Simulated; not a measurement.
# C(111) with OH on 25 % of the top atoms and H on the rest: bands and core levels, part 3 of 4

What would XPS and angle-resolved spectra of C(111) with OH on 25 % of the top atoms and H on the rest look like?

DFT, PBE, plane-wave PAW, scalar-relativistic; PAW set soft_1.

So far, gap on the k-mesh (eV): step 2 (relaxing the atoms) 2.86.

**3. Layer-resolved bands, DOS and potential (continued)**

Shapes are the site's partial DOS without matrix elements, which overweights lines from ligand s bands. Emission peaks, by row, the first 40 of 60 rows:

```csv
line,energy (eV),height (%)
O K,-21.57,9.963
O K,-10.92,15.39
O K,-10.32,19.64
O K,-8.766,50.68
O K,-7.516,20.8
O K,-6.266,35.41
O K,-4.516,71.55
O K,-2.366,100
"O K, E along x",-21.57,13.78
"O K, E along x",-10.92,12.49
"O K, E along x",-10.37,13.69
"O K, E along x",-8.766,61.42
"O K, E along x",-6.716,44.07
"O K, E along x",-5.166,70.44
"O K, E along x",-4.466,93.84
"O K, E along x",-2.366,68.94
"O K, E along y",-8.766,18.55
"O K, E along y",-6.266,29.69
"O K, E along y",-3.616,79.61
"O K, E along y",-2.366,222
"O K, E along z",-21.57,12.25
"O K, E along z",-10.92,28.78
"O K, E along z",-10.32,40.02
"O K, E along z",-8.766,72.06
"O K, E along z",-8.216,58.38
"O K, E along z",-6.216,40.41
"O K, E along z",-4.666,70.86
"O K, E along z",-1.566,12.34
C K,-10.92,46.83
C K,-8.166,60.88
C K,-7.516,62.98
C K,-5.966,88.05
C K,-4.866,100
C K,-4.416,97.43
C K,-3.366,72.39
C K,-2.916,74.27
"C K, E along x",-10.97,43.48
"C K, E along x",-8.216,53.33
"C K, E along x",-7.216,60.23
"C K, E along x",-5.966,93.32
```

Table of broadened DOS, unweighted empty DOS by E, zero at the valence-band maximum; read off at these points:

```csv
E (eV),"broadened DOS, unweighted empty DOS (states/eV/cell)"
2,1.5e-4
3,1.19
4,3.17
5,4.71
6,8.67
7,11.9
```

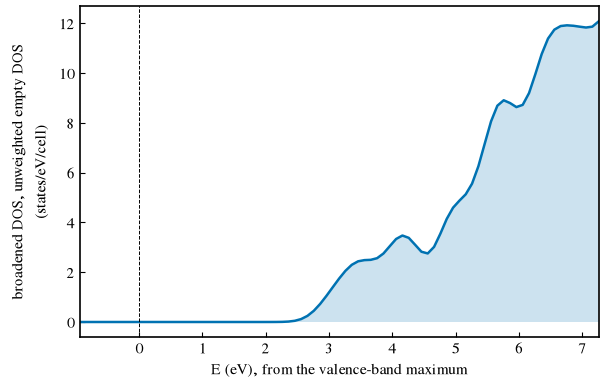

Broadened DOS, unweighted empty DOS, plotted against E.

Recipe: projected DOS times atomic cross section and asymmetry factor (unpolarised light, 54.7° from the beam), occupied states only, Fermi edge at 77 K, a Lorentzian width of 0.05 eV growing by 0 eV per eV of binding energy, and a resolution of 0.2 eV. Each atom is damped by exp[−depth/(λ cos θ)], θ = 30° from the normal, λ from the universal curve. Curves are cut 10 eV under the photon energy, above any shell that the free atom's threshold puts out of reach, or at the lower edge of the window: 11.2 eV at 21.2 eV, 23.5 eV at 40.8 eV, 23.5 eV at 150 eV, 23.5 eV at 1486.7 eV and 23.5 eV at 9251.7 eV. Matrix elements of the solid and inelastic losses aren't modelled, nor non-dipole terms, which matter above 3 keV.

How the area divides among the shells (%):

```csv
shell,21.2 eV,40.8 eV,150 eV,1486.7 eV,9251.7 eV
O 2s,0.0,1.6,8.9,18.6,22.3
O 2p,9.3,19.2,17.7,3.7,0.7
H 1s,5.3,2.7,0.9,0.2,0.1
C 2s,2.1,13.0,38.0,70.4,75.6
C 2p,83.2,63.4,34.5,7.1,1.2
```

Cross sections used, in Mb an electron:

```csv
shell,21.2 eV,40.8 eV,150 eV,1486.7 eV,9251.7 eV
O 2s,-,0.40,0.15,9.4e-4,4.8e-6
O 2p,2.7,1.6,0.098,6.3e-5,5.3e-8
H 1s,1.9,0.29,0.0055,3.0e-6,6.0e-9
C 2s,0.58,0.56,0.084,3.1e-4,1.3e-6
C 2p,2.7,0.84,0.024,9.8e-6,6.5e-9
```

Regions along c: top from 12.3 to 18.5 Å, middle from 9.2 to 12.3 Å, bottom from 3.0 to 9.2 Å. The top region's edge passes close to a layer, so the weights are only a guide.

States with weight above 0.08 nearest the zero at K of the zone, within the window kept, -6.5 to 7.3 eV (levels that the program groups as degenerate share a row):

```csv
E (eV),"weight, total","weight, top","weight, middle","weight, bottom"
-5.08,0.50,0.06,0.25,0.18
-4.95,0.47,0.02,0.13,0.32
-4.92,0.51,0.04,0.27,0.20
-4.89,0.36,0.09,0.24,0.04
-4.84,0.24,0.03,0.06,0.15
-4.58,0.47,0.16,0.19,0.12
-4.36,0.21,0.11,0.06,0.04
-3.56,0.08,0.07,0.01,0.00
-2.43,0.20,0.17,0.02,0.00
4.51,0.11,0.10,0.02,0.00
```

States with weight above 0.08 nearest the zero at Γ of the zone, within the window kept, -6.5 to 7.3 eV (levels that the program groups as degenerate share a row):

```csv
E (eV),"weight, total","weight, top","weight, middle","weight, bottom"
-2.38,0.24,0.16,0.08,0.01
-2.01,0.99,0.16,0.67,0.17
-1.94,0.89,0.09,0.60,0.20
-1.47,0.95,0.21,0.43,0.31
-1.08,0.99,0.33,0.21,0.45
-1.01,0.96,0.31,0.20,0.45
-0.03,1.00,0.17,0.47,0.35
0.00,0.99,0.19,0.47,0.33
2.86,0.99,0.05,0.04,0.81
3.14,0.83,0.71,0.02,0.04
```

States with weight above 0.08 nearest the zero at M of the zone, within the window kept, -6.5 to 7.3 eV (levels that the program groups as degenerate share a row):

```csv
E (eV),"weight, total","weight, top","weight, middle","weight, bottom"
-4.44,0.22,0.08,0.04,0.09
-4.24,0.33,0.11,0.06,0.16
-4.11,0.42,0.15,0.08,0.20
-3.51,0.35,0.11,0.12,0.12
-3.40,0.37,0.04,0.18,0.14
-3.05,0.24,0.05,0.12,0.08
-3.02,0.30,0.06,0.15,0.10
-2.94,0.31,0.06,0.15,0.10
-2.87,0.40,0.10,0.19,0.11
-2.38,0.26,0.16,0.08,0.02
```

The largest force component on a free atom is 0.010 eV/Å, so the atoms are at rest for these settings too.

**4. Z+1 stand-in on atom 6**

System of this step: H8C23NO. The cell holds 33 atoms: 8 H, 1 O, 1 N and 23 C. Its edges and angles: a = 5.044 Å, b = 5.044 Å, c = 21.514 Å, α = 90.0°, β = 90.0°, γ = 60.0°. It derives from C. Regions: ad, 5 atoms (1 O and 4 H); L1, 4 atoms (1 N and 3 C); L2, 4 atoms (4 C); L3, 4 atoms (4 C); mid, 4 atoms (4 C); rest, 12 atoms (8 C and 4 H). Vacuum lies along c.

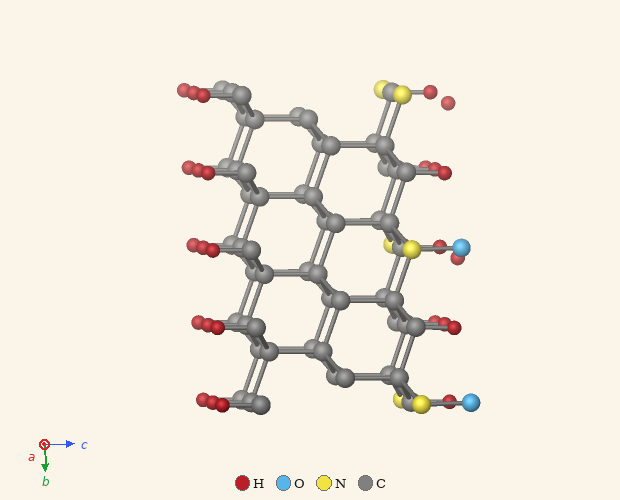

The cell of this step (hydrogen red, oxygen blue, nitrogen yellow, carbon grey). Bonds to atoms that aren't drawn are left out. 1×2×1 cells are drawn. Some periodic images of atoms are drawn too.

An atom with a screened core hole acts much like the next element, so total energies with that element on different sites give core-level shifts.

The input, input.yaml:

```yaml
crystal:
  lattice:
    - [5.044499777, 0.0, 0.0]
    - [2.5222498885, 4.3686649563, 0.0]
    - [0.0, 0.0, 21.5136689229]
  atoms:
    - { symbol: H, position: [0.0995278471, 0.0855132236, 0.6759612132] }
    - { symbol: O, position: [-0.0110002066, -0.0106853473, 0.6594640159] }
    - { symbol: H, position: [0.5057942567, -0.0003999929, 0.6428522553] }
    - { symbol: H, position: [-0.0004334381, 0.5051243896, 0.6428416199] }
    - { symbol: H, position: [0.4994900669, 0.4988412931, 0.6428378978] }
    - { symbol: "N", position: [-0.0005089176, -0.0006588685, 0.5925499687] }
    - { symbol: C, position: [0.499575412, 0.0003351532, 0.5915054069] }
    - { symbol: C, position: [0.000403464, 0.499436586, 0.5915128326] }
    - { symbol: C, position: [0.4997971995, 0.4995934967, 0.5916505983] }
    - { symbol: C, position: [0.8327196616, 0.3336647001, 0.5689097471] }
    - { symbol: C, position: [0.3333705858, 0.3333083285, 0.5686395643] }
    - { symbol: C, position: [0.8330528083, 0.8328757397, 0.5688376402] }
    - { symbol: C, position: [0.3337831796, 0.8325661378, 0.5689309566] }
    - { symbol: C, position: [0.8336965346, 0.3326614698, 0.4967360404] }
    - { symbol: C, position: [0.333311282, 0.3332586818, 0.4966221269] }
    - { symbol: C, position: [0.8336693126, 0.8336363527, 0.4967075825] }
    - { symbol: C, position: [0.3327074054, 0.8336585463, 0.496742375] }
    - { symbol: C, position: [0.1666618084, 0.1666332038, 0.4727253679] }
    - { symbol: C, position: [0.6666647062, 0.1666978666, 0.4727298816] }
    - { symbol: C, position: [0.1667313956, 0.6666301092, 0.4727339065] }
    - { symbol: C, position: [0.6666733907, 0.6666366286, 0.4728963346] }
    - { symbol: C, position: [0.166666667, 0.166666667, 0.400901033] }
    - { symbol: C, position: [0.666666667, 0.166666667, 0.400901033] }
    - { symbol: C, position: [0.166666667, 0.666666667, 0.400901033] }
    - { symbol: C, position: [0.666666667, 0.666666667, 0.400901033] }
    - { symbol: C, position: [0.0, 0.0, 0.376969639] }
    - { symbol: C, position: [0.5, 0.0, 0.376969639] }
    - { symbol: C, position: [0.0, 0.5, 0.376969639] }
    - { symbol: C, position: [0.5, 0.5, 0.376969639] }
    - { symbol: H, position: [0.0, 0.0, 0.325374534] }
    - { symbol: H, position: [0.5, 0.0, 0.325374534] }
    - { symbol: H, position: [0.0, 0.5, 0.325374534] }
    - { symbol: H, position: [0.5, 0.5, 0.325374534] }
kpoints:
  mp_grid: { grid: [6, 6, 1] }
scf:
  occupations: { method: fermi_dirac, width: 0.02 }
  n_extra_bands: 25
hamiltonian:
  xc: pbe
  pseudopotentials: { kind: paw, paw: { folder: soft_1 } }
output:
  forces: true
  write_potential: true
  volumetric_format: []
efield:
  axis: 3
  dipole_correction: true
```

The run is started by

```sh
$ dft run input.yaml --threads 4 --pin off --max-ram 11264MiB --backend cpu --events-out ev --progress --plain --runs-dir out
```

Numbers of over 12 decimals in the logs are rounded to 6 here.

The log of the run:

```text
[...]
Crystal: 33 atoms, lattice volume = 474.112 Å³
Basis set: ecut = 420 eV, 9317 PW (Γ), exchange–correlation on 72×72×288 points (8 copies of the dense FFT grid, shifted against one another)
Bands: 81, of which v1, the nominal top of the filled ones, is band 56 counted from 1 (55 counted from 0)
Symmetry: 1 space group operations
[...]
k-points: 20 of 36 (time reversal used)
[...]
SCF iter   1: F=—  HF=-6854.635849 eV  |F-HF|=—  |Δ(HF+E_count)|=         —  Δρ=8.88e-2  dr2=3.65e1  ethr=3.10e-3  p=0.000 e·Å  D=2.88e-7 V/Å  ΔV_dip=-0.00 eV  dr2_dipole=2.27e-1  V_vac-E_F(+/−)=3.98/3.98 eV  ⟨swp⟩=8.7  Hψ=10025  notcnv=0  defer=169
[...]
SCF iter  21: F=-6843.491709 eV  HF=-6843.491709 eV  |F-HF|=1.96e-8  |Δ(HF+E_count)|=   3.55e-8  Δρ=2.55e-6  dr2=6.49e-8  ethr=9.01e-11  p=-0.116 e·Å  D=-4.44e-2 V/Å  ΔV_dip=0.95 eV  dr2_dipole=1.54e-8  V_vac-E_F(+/−)=2.92/1.96 eV  ⟨swp⟩=37.0  Hψ=21147  notcnv=0
WARN: efield: at this solve's end the planar-averaged density reaches 1.17e-4 e/Å³ inside the ramp window [0.9042, 0.0971] (bound 1e-5 e/Å³); the window's nearer edge stands 4.91 Å from this solve's nearest atom along the axis. Its work functions, free energy, forces, stress, dipole, levels and responses can be off, and this figure does not tell by how much. The cell may have no vacuum along `efield.axis`. A short vacuum, a low `basis.ecutwfc` or `basis.ecutrho_ratio` and negative occupations (`scf.occupations.method`) can put density there. See the manual's quickstart, § The vacuum guard
SCF 1 converged in 21 iterations: F = -6843.491709 eV  dr2 = 6.49e-8
[...]
SCF converged after 21 iterations
Free energy (F): -6843.491709 eV
[...]
Internal energy: -6843.481057 eV  (E = F + TS)
E sigma→0 (E₀):  -6843.486383 eV
Entropy (-TS):   -0.010652 eV (-0.323 meV/atom)
Fermi energy:    3.950196 eV
Dipole field:    D = -0.044278 V/Å  (p = -0.116013 e·Å, saw-weighted, corrected)
Work function:   Φ+ = 2.9205 eV   Φ− = 1.9652 eV (in doubt: plateau slope 1.9e-2 eV/Å)
[...]
Vacuum region:   at the solve's end the planar-averaged density reaches 1.17e-4 e/Å³ inside the ramp window [0.9042, 0.0971] (bound 1e-5 e/Å³)
[...]
--- Forces (eV/Å), atoms counted from 1 ---
  atom   1  H      0.97999690     0.52653866     0.86171159
  atom   2  O     -1.25422503    -0.67178031     3.26163848
  atom   3  H     -0.06028017     0.05416245     0.23160589
  atom   4  H      0.01959602    -0.07450664     0.22556735
  atom   5  H     -0.02923813    -0.01656949     0.21574103
  atom   6  N      0.24205246     0.13343917    -3.58421907
  atom   7  C      0.03265089     0.21471961     0.44465622
  atom   8  C      0.20500300    -0.08852833     0.45719243
  atom   9  C     -0.26823797    -0.15570724     0.49909020
  atom  10  C      0.01403871     0.95434326    -0.80607320
  atom  11  C     -0.01343091    -0.00905726    -0.29493768
  atom  12  C     -0.74771241    -0.42892216    -0.79462827
  atom  13  C      0.83150766    -0.46007082    -0.79893126
  atom  14  C     -0.00127804    -0.40843114     0.08822684
  atom  15  C      0.00740190     0.00509925     0.04564423
  atom  16  C      0.39533174     0.22631704     0.10892393
  atom  17  C     -0.35570514     0.20272628     0.08776844
  atom  18  C      0.07235601     0.04107459    -0.06877974
  atom  19  C     -0.07322454     0.03538005    -0.08595047
  atom  20  C     -0.00559266    -0.08096740    -0.08803186
  atom  21  C      0.00485656     0.00319224     0.18756671
  atom  22  C     -0.01822584    -0.01257928    -0.89247312
  atom  23  C      0.01606772    -0.00479411    -0.89413783
  atom  24  C      0.00589221     0.01505672    -0.89332937
  atom  25  C     -0.00271119    -0.00135575    -0.91611300
  atom  26  C      0.00012038    -0.00004973     0.67744015
  atom  27  C     -0.00075807     0.01637716     0.72366556
  atom  28  C      0.01396633    -0.00883664     0.72480198
  atom  29  C     -0.01197101    -0.00682686     0.72346817
  atom  30  H     -0.00062947    -0.00049530     0.13935198
  atom  31  H      0.00117773    -0.00830797     0.13881690
  atom  32  H     -0.00654341     0.00503765     0.13903448
  atom  33  H      0.00765529     0.00427170     0.13614392
  max |Σ_I F_I| component: 4.52e-4 eV/Å
--- Band table (eV; the first three rows and the last of 20) ---
  k-point 0: bands = [... 52 lower, -1.4679, -0.1439, -0.1396, 3.4891, 3.6986, 3.8098, 5.0434, 5.1409, ... 21 higher]
  k-point 1: bands = [... 52 lower, -1.6205, -0.8543, -0.4088, 3.6541, 3.9616, 4.0738, 5.0298, 5.4215, ... 21 higher]
  k-point 2: bands = [... 52 lower, -2.3362, -1.6934, -1.0693, 3.9528, 4.4123, 4.5199, 4.9160, 5.7033, ... 21 higher]
  k-point 19: bands = [... 52 lower, -2.0418, -1.8733, -1.7727, 4.2734, 4.5367, 5.0205, 5.1909, 5.2625, ... 21 higher]
```

Wall time 2 min (4 threads of Intel Xeon at 2.50GHz (Skylake/Cascade Lake), shared host); peak memory 1.4 GiB; 6.3 min of CPU time.

This run has no spin polarisation although its electron count is odd.

Numbers from this step:

- free energy: -6843.4917 eV
- energy at zero smearing: -6843.4864 eV
- smearing term TS: 0.01065 eV
- Fermi energy: 3.950 eV

**5. Z+1 stand-in on atom 9**

System of this step: H8C23NO. The cell holds 33 atoms: 8 H, 1 O, 23 C and 1 N. Cell: a = 5.044 Å, b = 5.044 Å, c = 21.514 Å, α = 90.0°, β = 90.0°, γ = 60.0°. It derives from C. Regions: ad, 5 atoms (1 O and 4 H); L1, 4 atoms (3 C and 1 N); L2, 4 atoms (4 C); L3, 4 atoms (4 C); mid, 4 atoms (4 C); rest, 12 atoms (8 C and 4 H). Vacuum lies along c.

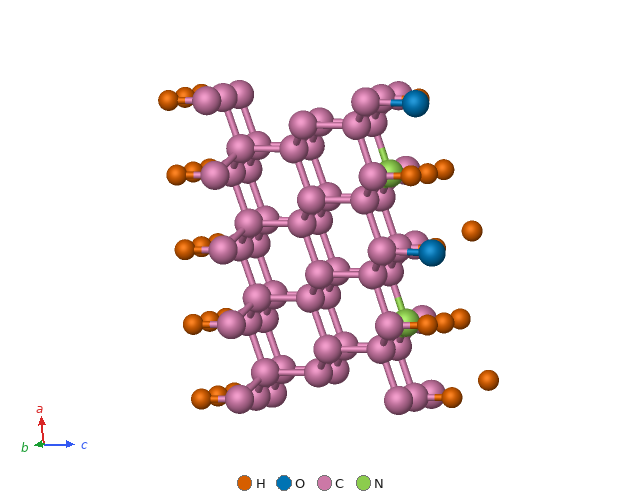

The cell of this step (hydrogen orange, oxygen blue, carbon pink, nitrogen green). Bonds to atoms that aren't drawn are left out. 2×1×1 cells are drawn. Some periodic images of atoms are drawn too.

The same swap on atom 9.

input.yaml, as its differences from that of step 4:

```diff
@@ -11,6 +11,6 @@
     - { symbol: H, position: [0.4994900669, 0.4988412931, 0.6428378978] }
-    - { symbol: "N", position: [-0.0005089176, -0.0006588685, 0.5925499687] }
+    - { symbol: C, position: [-0.0005089176, -0.0006588685, 0.5925499687] }
     - { symbol: C, position: [0.499575412, 0.0003351532, 0.5915054069] }
     - { symbol: C, position: [0.000403464, 0.499436586, 0.5915128326] }
-    - { symbol: C, position: [0.4997971995, 0.4995934967, 0.5916505983] }
+    - { symbol: "N", position: [0.4997971995, 0.4995934967, 0.5916505983] }
     - { symbol: C, position: [0.8327196616, 0.3336647001, 0.5689097471] }
```

The log of the run:

```text
[...]
Crystal: 33 atoms, lattice volume = 474.112 Å³
Basis set: ecut = 420 eV, 9317 PW (Γ), exchange–correlation on 72×72×288 points (8 copies of the dense FFT grid, shifted against one another)
Bands: 81, of which v1, the nominal top of the filled ones, is band 56 counted from 1 (55 counted from 0)
Symmetry: 1 space group operations
[...]
k-point 1: bands = [... 52 lower, -1.6720, -0.8551, -0.4172, 3.7529, 4.0286, 4.0858, 5.2185, 5.4801, ... 21 higher]
  k-point 2: bands = [... 52 lower, -2.0947, -1.7523, -1.0767, 4.0991, 4.4131, 4.5220, 5.3309, 5.6039, ... 21 higher]
  k-point 19: bands = [... 52 lower, -2.0967, -1.8124, -1.7754, 4.0565, 4.6339, 4.9270, 5.2433, 5.2821, ... 21 higher]
[key lines of the parts left out:]
SCF converged after 19 iterations
Free energy (F): -6844.748423 eV
Fermi energy:    4.015170 eV
Dipole field:    D = -0.037518 V/Å  (p = -0.098300 e·Å, saw-weighted, corrected)
Work function:   Φ+ = 2.8232 eV   Φ− = 2.0135 eV (in doubt: plateau slope 1.9e-2 eV/Å)
```

It took 1.9 min on 4 threads; peak memory 1.4 GiB; 6 min of CPU time.

Numbers from this step:

```yaml
free_energy: -6844.7484 eV
energy_at_zero_smearing: -6844.7449 eV
smearing_term_ts: 0.006956 eV
fermi_energy: 4.015 eV
```

**6. Z+1 stand-in on atom 10**

System of this step: H8C23NO. The cell holds 33 atoms: 8 H, 1 O, 23 C and 1 N. Its edges and angles: a = 5.044 Å, b = 5.044 Å, c = 21.514 Å, α = 90.0°, β = 90.0°, γ = 60.0°. It derives from C. Regions: ad, 5 atoms (1 O and 4 H); L1, 4 atoms (4 C); L2, 4 atoms (1 N and 3 C); L3, 4 atoms (4 C); mid, 4 atoms (4 C); rest, 12 atoms (8 C and 4 H). Vacuum lies along c.

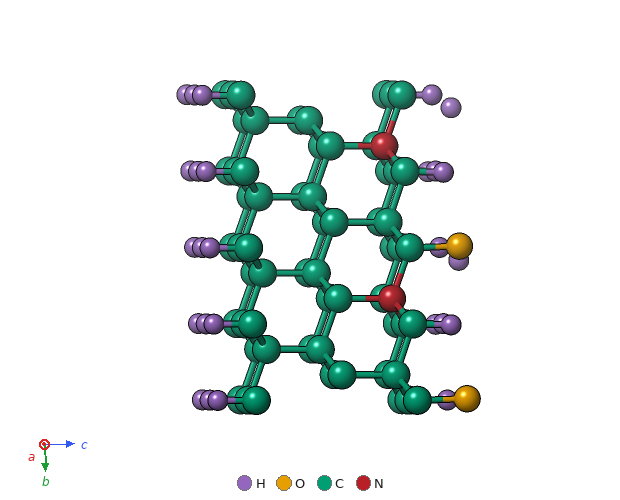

The cell of this step (hydrogen purple, oxygen orange, carbon teal, nitrogen red). Bonds to atoms that aren't drawn are left out. 1×2×1 cells are drawn. Some periodic images of atoms are drawn too.

The same swap on atom 10.

input.yaml, as its differences from that of step 5:

```diff
@@ -14,4 +14,4 @@
     - { symbol: C, position: [0.000403464, 0.499436586, 0.5915128326] }
-    - { symbol: "N", position: [0.4997971995, 0.4995934967, 0.5916505983] }
-    - { symbol: C, position: [0.8327196616, 0.3336647001, 0.5689097471] }
+    - { symbol: C, position: [0.4997971995, 0.4995934967, 0.5916505983] }
+    - { symbol: "N", position: [0.8327196616, 0.3336647001, 0.5689097471] }
     - { symbol: C, position: [0.3333705858, 0.3333083285, 0.5686395643] }
```

The log of the run:

```text
[...]
Crystal: 33 atoms, lattice volume = 474.112 Å³
Basis set: ecut = 420 eV, 9317 PW (Γ), exchange–correlation on 72×72×288 points (8 copies of the dense FFT grid, shifted against one another)
Bands: 81, of which v1, the nominal top of the filled ones, is band 56 counted from 1 (55 counted from 0)
Symmetry: 1 space group operations
[...]
k-point 1: bands = [... 52 lower, -1.6864, -0.8697, -0.4240, 3.8875, 4.0158, 4.1240, 5.0800, 5.5842, ... 21 higher]
  k-point 2: bands = [... 52 lower, -2.2921, -1.7767, -1.0881, 4.1131, 4.5087, 4.6118, 5.0502, 5.7490, ... 21 higher]
  k-point 19: bands = [... 52 lower, -2.0514, -1.9173, -1.7703, 4.4936, 4.7101, 5.0573, 5.3275, 5.3635, ... 21 higher]
[key lines of the parts left out:]
SCF converged after 20 iterations
Free energy (F): -6844.378127 eV
Fermi energy:    4.110079 eV
Dipole field:    D = -0.016399 V/Å  (p = -0.042967 e·Å, saw-weighted, corrected)
Work function:   Φ+ = 2.5119 eV   Φ− = 2.1572 eV (in doubt: plateau slope 1.7e-2 eV/Å)
```

Wall time 2 min (4 threads); peak memory 1.4 GiB.

Numbers from this step:

- free energy: -6844.3781 eV
- energy at zero smearing: -6844.3724 eV
- smearing term TS: 0.01143 eV
- Fermi energy: 4.110 eV

(Part 3 of 4 ends here.)

[Logs are printed without paths, hosts, clocks, repeated set-up lines and the standing remarks that a program may print on its own settings, such as how far it seeks lower states.]

[Hosts, paths, dates, database ids (printed as entryN), source tags and the programs' standing remarks are cut or masked in the printed files.]

[Maps of the electrostatic potential energy from the program leave out the sawtooth potential of an applied field or a dipole correction, so their vacuum need not be flat; work functions include it.]
